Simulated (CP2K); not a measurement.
# Near-edge X-ray absorption of pyridine by TDDFT, part 2 of 2

Where do the core excitations of pyridine lie (N K edge), and which settings decide that?

CP2K 2026.2; core excitations of pyridine by linear-response TDDFT with core-valence separation.

So far. Step 4 (GW2X correction, N K edge): Against PBEh(45%) in aug-cc-pVDZ, the leading line moves by +4.82 eV, to 399.60 eV. Step 5 (Another functional, N K edge): Against PBEh(45%) in aug-cc-pVDZ, the leading line moves by +2.20 eV, to 396.98 eV; the strength of N4's goes from 0.0518 to 0.0551. The next line of N4 over the strength cut lies 5.26 eV higher, against 5.08.

**6. GW2X on another functional, N K edge**

Level of this step: core excitations by linear-response TDDFT with core-valence separation, all-electron GAPW, BHandHLYP, GW2X correction of the core level (CP2K).

Changed: functional from PBEh(45%) to BHandHLYP and GW2X switched on. The orbitals of the earlier run with this functional and basis are copied in, so most of the SCF is skipped.

Input file run.inp:

```
&GLOBAL
  PROJECT mol
  RUN_TYPE ENERGY
  PRINT_LEVEL LOW
  PREFERRED_DIAG_LIBRARY SCALAPACK
&END GLOBAL
&FORCE_EVAL
  &DFT
    BASIS_SET_FILE_NAME EMSL_BASIS_SETS
    POTENTIAL_FILE_NAME POTENTIAL
    AUTO_BASIS RI_XAS MEDIUM
    CHARGE 0
    &MGRID
      CUTOFF 300
      REL_CUTOFF 50
      NGRIDS 5
    &END MGRID
    &QS
      METHOD GAPW
    &END QS
    &POISSON
      PERIODIC NONE
      PSOLVER WAVELET
    &END POISSON
    &SCF
      SCF_GUESS RESTART
      EPS_SCF 1.0E-07
      MAX_SCF 60
    &END SCF
    &XC
      &XC_FUNCTIONAL
        &HYB_GGA_XC_BHANDHLYP
        &END HYB_GGA_XC_BHANDHLYP
      &END XC_FUNCTIONAL
      &HF
        FRACTION 0.5
        &MEMORY
          MAX_MEMORY 6000
        &END MEMORY
      &END HF
    &END XC
    &XAS_TDP
      &DONOR_STATES
        DEFINE_EXCITED BY_INDEX
        ATOM_LIST 4
        STATE_TYPES 1s
        N_SEARCH 6
        LOCALIZE
      &END DONOR_STATES
      TAMM_DANCOFF T
      N_EXCITED 30
      GRID N 150 200
      &KERNEL
        RI_REGION 3
        &XC_FUNCTIONAL
          &HYB_GGA_XC_BHANDHLYP
          &END HYB_GGA_XC_BHANDHLYP
        &END XC_FUNCTIONAL
        &EXACT_EXCHANGE
          FRACTION 0.5
        &END EXACT_EXCHANGE
      &END KERNEL
      &GW2X
      &END GW2X
    &END XAS_TDP
    &LOCALIZE
    &END LOCALIZE
  &END DFT
  &SUBSYS
    &CELL
      ABC 13 13 13
      PERIODIC NONE
    &END CELL
    &TOPOLOGY
      &CENTER_COORDINATES
      &END CENTER_COORDINATES
    &END TOPOLOGY
    &COORD
      C    -0.393634    1.131456    0.021963
      C    -1.280403    0.069620   -0.165841
      C    -0.771715   -1.232532   -0.185889
      N     0.531792   -1.526382   -0.033727
      C     1.371873   -0.491589    0.149846
      C     0.962711    0.844851    0.185702
      H    -0.752874    2.160353    0.041619
      H    -2.348457    0.241681   -0.297048
      H    -1.439222   -2.086141   -0.329720
      H     2.426428   -0.750235    0.276346
      H     1.693501    1.638918    0.336750
    &END COORD
    &KIND C
      BASIS_SET aug-cc-pVDZ
      POTENTIAL ALL
    &END KIND
    &KIND N
      BASIS_SET aug-cc-pVDZ
      POTENTIAL ALL
    &END KIND
    &KIND H
      BASIS_SET aug-cc-pVDZ
      POTENTIAL ALL
    &END KIND
  &END SUBSYS
&END FORCE_EVAL
```

Started as:

```
$ OMP_NUM_THREADS=4 cp2k.psmp -i run.inp -o run.out
```

Numbers of over 12 decimals in the logs are rounded to 6 here.

The log of the run:

```text
 [... SCF ...]
 Total energy:                                              -248.158446
 [...]
  # Start of calculations for donor state of type 1s for atom   4 of kind N
    The following localized MO(s) have been associated with the donor state(s)
    based on the overlap with the components of a minimal STO basis:
                                             Spin   MO index     overlap(sum)
                                                1          1          0.99245
[...]
4                        0.000073
      Final GW2X shift for this donor MO (eV):   1.941033
    Calculations done:
    First singlet XAS excitation energy (eV):                398.921048
    Ionization potentials for XPS (GW2X):                    405.172916
  !===========================================================================!
  !     End of TDDFPT driven X-rays absorption spectroscopy calculations      !
  !===========================================================================!
 ENERGY| Total FORCE_EVAL ( QS ) energy [hartree]           -246.710730
```

Elapsed: 13 s, on 4 threads of Arm Neoverse V2, shared host; peak memory 2 GiB; 35 s of CPU time.

The closing ENERGY line (-246.711 Ha) differs from the SCF total energy (-248.158 Ha); it is printed after the GW2X step and isn't used here.

Against PBEh(45%) in aug-cc-pVDZ, the leading line moves by +4.14 eV, to 398.92 eV. The next line of N4 over the strength cut lies 5.26 eV higher, against 5.08.

```tsv
atom	GW2X shift (eV)	core ionisation energy (eV)	leading line (eV)	term value (eV)
N4	1.94	405.17	398.92	6.25
```

**7. Another basis, N K edge**

Changed: basis from aug-cc-pVDZ to 6-31G*.

Input file run.inp:

```
&GLOBAL
  PROJECT mol
  RUN_TYPE ENERGY
  PRINT_LEVEL LOW
  PREFERRED_DIAG_LIBRARY SCALAPACK
&END GLOBAL
&FORCE_EVAL
  &DFT
    BASIS_SET_FILE_NAME EMSL_BASIS_SETS
    POTENTIAL_FILE_NAME POTENTIAL
    AUTO_BASIS RI_XAS MEDIUM
    CHARGE 0
    &MGRID
      CUTOFF 300
      REL_CUTOFF 50
      NGRIDS 5
    &END MGRID
    &QS
      METHOD GAPW
    &END QS
    &POISSON
      PERIODIC NONE
      PSOLVER WAVELET
    &END POISSON
    &SCF
      SCF_GUESS ATOMIC
      EPS_SCF 1.0E-07
      MAX_SCF 60
    &END SCF
    &XC
      &XC_FUNCTIONAL
        &HYB_GGA_XC_PBEH
          _BETA 0.45
        &END HYB_GGA_XC_PBEH
      &END XC_FUNCTIONAL
      &HF
        FRACTION 0.45
        &MEMORY
          MAX_MEMORY 6000
        &END MEMORY
      &END HF
    &END XC
    &XAS_TDP
      &DONOR_STATES
        DEFINE_EXCITED BY_INDEX
        ATOM_LIST 4
        STATE_TYPES 1s
        N_SEARCH 6
        LOCALIZE
      &END DONOR_STATES
      TAMM_DANCOFF T
      N_EXCITED 30
      GRID N 150 200
      &KERNEL
        RI_REGION 3
        &XC_FUNCTIONAL
          &HYB_GGA_XC_PBEH
            _BETA 0.45
          &END HYB_GGA_XC_PBEH
        &END XC_FUNCTIONAL
        &EXACT_EXCHANGE
          FRACTION 0.45
        &END EXACT_EXCHANGE
      &END KERNEL
    &END XAS_TDP
    &LOCALIZE
    &END LOCALIZE
  &END DFT
  &SUBSYS
    &CELL
      ABC 13 13 13
      PERIODIC NONE
    &END CELL
    &TOPOLOGY
      &CENTER_COORDINATES
      &END CENTER_COORDINATES
    &END TOPOLOGY
    &COORD
      C    -0.393634    1.131456    0.021963
      C    -1.280403    0.069620   -0.165841
      C    -0.771715   -1.232532   -0.185889
      N     0.531792   -1.526382   -0.033727
      C     1.371873   -0.491589    0.149846
      C     0.962711    0.844851    0.185702
      H    -0.752874    2.160353    0.041619
      H    -2.348457    0.241681   -0.297048
      H    -1.439222   -2.086141   -0.329720
      H     2.426428   -0.750235    0.276346
      H     1.693501    1.638918    0.336750
    &END COORD
    &KIND C
      BASIS_SET 6-31G*
      POTENTIAL ALL
    &END KIND
    &KIND N
      BASIS_SET 6-31G*
      POTENTIAL ALL
    &END KIND
    &KIND H
      BASIS_SET 6-31G*
      POTENTIAL ALL
    &END KIND
  &END SUBSYS
&END FORCE_EVAL
```

The log of the run:

```text
 [... SCF ...]
 Total energy:                                              -248.004577
 [...]
  # Start of calculations for donor state of type 1s for atom   4 of kind N
    The following localized MO(s) have been associated with the donor state(s)
    based on the overlap with the components of a minimal STO basis:
                                             Spin   MO index     overlap(sum)
                                                1          1          0.99697
    The next best overlap for spin 1 is 0.00000 for MO with index    1
    Mulliken population analysis retricted to the associated MO(s) yields:
                                                  Spin  MO index     charge
                                                     1         1      0.997
    Calculations done:
    First singlet XAS excitation energy (eV):                394.809075
  !===========================================================================!
  !     End of TDDFPT driven X-rays absorption spectroscopy calculations      !
  !===========================================================================!
 ENERGY| Total FORCE_EVAL ( QS ) energy [hartree]           -248.004577
```

Run time: 24 s. Hardware: 4 threads; peak memory 1.4 GiB; 50 s of CPU time.

Against PBEh(45%) in aug-cc-pVDZ, the leading line moves by +0.03 eV, to 394.81 eV. The next line of N4 over the strength cut lies 6.75 eV higher, against 5.08.

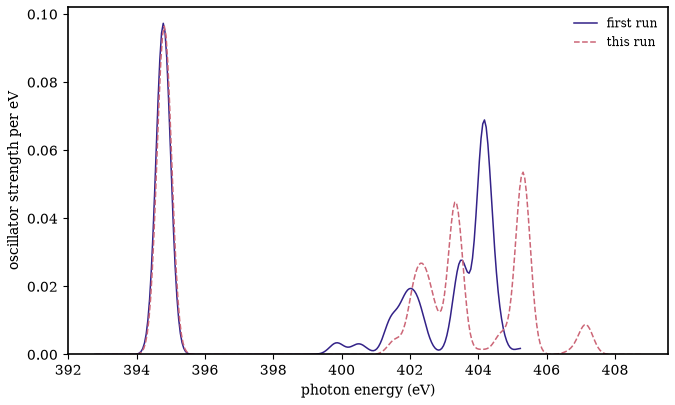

This run beside the first.

**8. Full TDDFT, N K edge**

Changed: the Tamm–Dancoff approximation dropped. The orbitals of the earlier run with this functional and basis are copied in, so most of the SCF is skipped.

Input file run.inp:

```
&GLOBAL
  PROJECT mol
  RUN_TYPE ENERGY
  PRINT_LEVEL LOW
  PREFERRED_DIAG_LIBRARY SCALAPACK
&END GLOBAL
&FORCE_EVAL
  &DFT
    BASIS_SET_FILE_NAME EMSL_BASIS_SETS
    POTENTIAL_FILE_NAME POTENTIAL
    AUTO_BASIS RI_XAS MEDIUM
    CHARGE 0
    &MGRID
      CUTOFF 300
      REL_CUTOFF 50
      NGRIDS 5
    &END MGRID
    &QS
      METHOD GAPW
    &END QS
    &POISSON
      PERIODIC NONE
      PSOLVER WAVELET
    &END POISSON
    &SCF
      SCF_GUESS RESTART
      EPS_SCF 1.0E-07
      MAX_SCF 60
    &END SCF
    &XC
      &XC_FUNCTIONAL
        &HYB_GGA_XC_PBEH
          _BETA 0.45
        &END HYB_GGA_XC_PBEH
      &END XC_FUNCTIONAL
      &HF
        FRACTION 0.45
        &MEMORY
          MAX_MEMORY 6000
        &END MEMORY
      &END HF
    &END XC
    &XAS_TDP
      &DONOR_STATES
        DEFINE_EXCITED BY_INDEX
        ATOM_LIST 4
        STATE_TYPES 1s
        N_SEARCH 6
        LOCALIZE
      &END DONOR_STATES
      TAMM_DANCOFF F
      N_EXCITED 30
      GRID N 150 200
      &KERNEL
        RI_REGION 3
        &XC_FUNCTIONAL
          &HYB_GGA_XC_PBEH
            _BETA 0.45
          &END HYB_GGA_XC_PBEH
        &END XC_FUNCTIONAL
        &EXACT_EXCHANGE
          FRACTION 0.45
        &END EXACT_EXCHANGE
      &END KERNEL
    &END XAS_TDP
    &LOCALIZE
    &END LOCALIZE
  &END DFT
  &SUBSYS
    &CELL
      ABC 13 13 13
      PERIODIC NONE
    &END CELL
    &TOPOLOGY
      &CENTER_COORDINATES
      &END CENTER_COORDINATES
    &END TOPOLOGY
    &COORD
      C    -0.393634    1.131456    0.021963
      C    -1.280403    0.069620   -0.165841
      C    -0.771715   -1.232532   -0.185889
      N     0.531792   -1.526382   -0.033727
      C     1.371873   -0.491589    0.149846
      C     0.962711    0.844851    0.185702
      H    -0.752874    2.160353    0.041619
      H    -2.348457    0.241681   -0.297048
      H    -1.439222   -2.086141   -0.329720
      H     2.426428   -0.750235    0.276346
      H     1.693501    1.638918    0.336750
    &END COORD
    &KIND C
      BASIS_SET aug-cc-pVDZ
      POTENTIAL ALL
    &END KIND
    &KIND N
      BASIS_SET aug-cc-pVDZ
      POTENTIAL ALL
    &END KIND
    &KIND H
      BASIS_SET aug-cc-pVDZ
      POTENTIAL ALL
    &END KIND
  &END SUBSYS
&END FORCE_EVAL
```

The log of the run:

```text
 [... SCF ...]
 Total energy:                                              -248.038835
 [...]
  # Start of calculations for donor state of type 1s for atom   4 of kind N
    The following localized MO(s) have been associated with the donor state(s)
    based on the overlap with the components of a minimal STO basis:
                                             Spin   MO index     overlap(sum)
                                                1          1          0.99246
    The next best overlap for spin 1 is 0.00000 for MO with index    1
    Mulliken population analysis retricted to the associated MO(s) yields:
                                                  Spin  MO index     charge
                                                     1         1      0.992
    Calculations done:
    First singlet XAS excitation energy (eV):                394.780524
  !===========================================================================!
  !     End of TDDFPT driven X-rays absorption spectroscopy calculations      !
  !===========================================================================!
 ENERGY| Total FORCE_EVAL ( QS ) energy [hartree]           -248.038835
```

Run time: 12 s. Hardware: 4 threads; peak memory 2 GiB; 32 s of CPU time.

Against PBEh(45%) in aug-cc-pVDZ, the leading lines stay where they were.

**9. Another input, N K edge**

In this try the input is made faulty on purpose, to show what that does.

Input file run.inp:

```
&GLOBAL
  PROJECT mol
  RUN_TYPE ENERGY
  PRINT_LEVEL LOW
  PREFERRED_DIAG_LIBRARY SCALAPACK
&END GLOBAL
&FORCE_EVAL
  &DFT
    BASIS_SET_FILE_NAME EMSL_BASIS_SETS
    POTENTIAL_FILE_NAME POTENTIAL
    AUTO_BASIS RI_XAS MEDIUM
    CHARGE 0
    &MGRID
      CUTOFF 300
      REL_CUTOFF 50
      NGRIDS 5
    &END MGRID
    &QS
      METHOD GAPW
    &END QS
    &POISSON
      PERIODIC NONE
      PSOLVER WAVELET
    &END POISSON
    &SCF
      SCF_GUESS RESTART
      EPS_SCF 1.0E-07
      MAX_SCF 60
    &END SCF
    &XC
      &XC_FUNCTIONAL
        &HYB_GGA_XC_PBEH
          _BETA 0.45
        &END HYB_GGA_XC_PBEH
      &END XC_FUNCTIONAL
      &HF
        FRACTION 0.45
        &MEMORY
          MAX_MEMORY 6000
        &END MEMORY
      &END HF
    &END XC
    &XAS_TDP
      &DONOR_STATES
        DEFINE_EXCITED BY_INDEX
        ATOM_LIST 4
        STATE_TYPES 1s
        N_SEARCH 6
        LOCALIZE
      &END DONOR_STATES
      TAMM_DANCOFF T
      N_EXCITED 2
      GRID N 150 200
      &KERNEL
        RI_REGION 3
        &XC_FUNCTIONAL
          &HYB_GGA_XC_PBEH
            _BETA 0.45
          &END HYB_GGA_XC_PBEH
        &END XC_FUNCTIONAL
        &EXACT_EXCHANGE
          FRACTION 0.45
        &END EXACT_EXCHANGE
      &END KERNEL
    &END XAS_TDP
    &LOCALIZE
    &END LOCALIZE
  &END DFT
  &SUBSYS
    &CELL
      ABC 13 13 13
      PERIODIC NONE
    &END CELL
    &TOPOLOGY
      &CENTER_COORDINATES
      &END CENTER_COORDINATES
    &END TOPOLOGY
    &COORD
      C    -0.393634    1.131456    0.021963
      C    -1.280403    0.069620   -0.165841
      C    -0.771715   -1.232532   -0.185889
      N     0.531792   -1.526382   -0.033727
      C     1.371873   -0.491589    0.149846
      C     0.962711    0.844851    0.185702
      H    -0.752874    2.160353    0.041619
      H    -2.348457    0.241681   -0.297048
      H    -1.439222   -2.086141   -0.329720
      H     2.426428   -0.750235    0.276346
      H     1.693501    1.638918    0.336750
    &END COORD
    &KIND C
      BASIS_SET aug-cc-pVDZ
      POTENTIAL ALL
    &END KIND
    &KIND N
      BASIS_SET aug-cc-pVDZ
      POTENTIAL ALL
    &END KIND
    &KIND H
      BASIS_SET aug-cc-pVDZ
      POTENTIAL ALL
    &END KIND
  &END SUBSYS
&END FORCE_EVAL
```

The log of the run:

```text
 [... SCF ...]
 Total energy:                                              -248.038835
 [...]
  # Start of calculations for donor state of type 1s for atom   4 of kind N
    The following localized MO(s) have been associated with the donor state(s)
    based on the overlap with the components of a minimal STO basis:
                                             Spin   MO index     overlap(sum)
                                                1          1          0.99246
    The next best overlap for spin 1 is 0.00000 for MO with index    1
    Mulliken population analysis retricted to the associated MO(s) yields:
                                                  Spin  MO index     charge
                                                     1         1      0.992
    Calculations done:
    First singlet XAS excitation energy (eV):                394.781591
  !===========================================================================!
  !     End of TDDFPT driven X-rays absorption spectroscopy calculations      !
  !===========================================================================!
 ENERGY| Total FORCE_EVAL ( QS ) energy [hartree]           -248.038835
```

Run time: 12 s. Hardware: 4 threads; peak memory 2 GiB.

The input has a fault: far too few excited states. Against PBEh(45%) in aug-cc-pVDZ, the leading lines stay where they were.

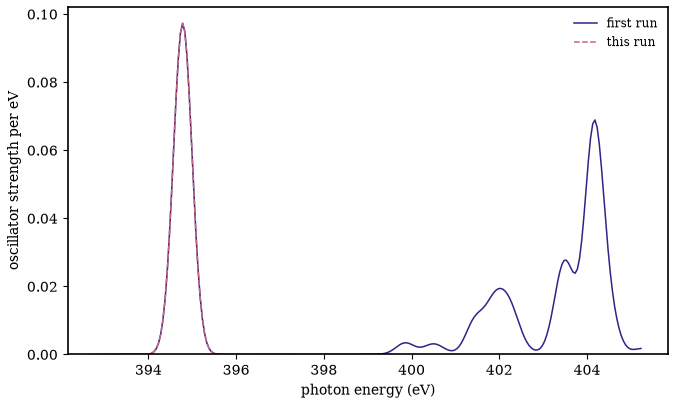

This run beside the first.

**10. The N K edge level by level**

```tsv
level	exact exchange (%)	N4 (eV)
PBEh(45%)	45	394.78
BHandHLYP	50	396.98
PBEh(45%) + GW2X	45	399.60
BHandHLYP + GW2X	50	398.92
```

Leading lines.

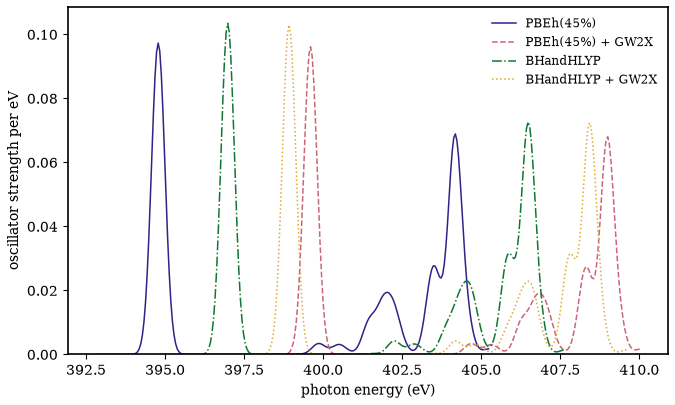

The spectrum at each level.

**11. What came out**

| Quantity | Value |
| --- | --- |
| N 1s ionisation energy, PBEh(45%) + GW2X | N4 405.41 eV |
| N K edge, leading lines, PBEh(45%) + GW2X | N4 399.60 eV |

In words: With GW2X the ionisation energy of N4 follows the functional less (405.41 and 405.17 eV) than the term value does (5.81 and 6.25 eV). At the N K edge the leading line of N4 moves from 394.8 eV (PBEh(45%)) to 397.0 eV (BHandHLYP); with GW2X it lies at 399.6 eV (PBEh(45%)) and 398.9 eV (BHandHLYP). Lines are vertical, at one geometry, with no vibrational structure. GW2X ionisation energies and lines can be off by 1 to 2 eV either way, and a good line position may hide errors that cancel. These values hold no scalar relativity, about 0.2 eV for N 1s. Rydberg lines, and the discretised continuum above threshold, depend on the basis and the box.

[Banner, clock and machine lines of the logs are left out without a mark of their own.]

[Logs are printed without paths, hosts, clocks, repeated set-up lines and the standing remarks that a program may print on its own settings, such as how far it seeks lower states.]

[Hosts, paths, dates, database ids (printed as entryN), source tags and the programs' standing remarks are cut or masked in the printed files.]
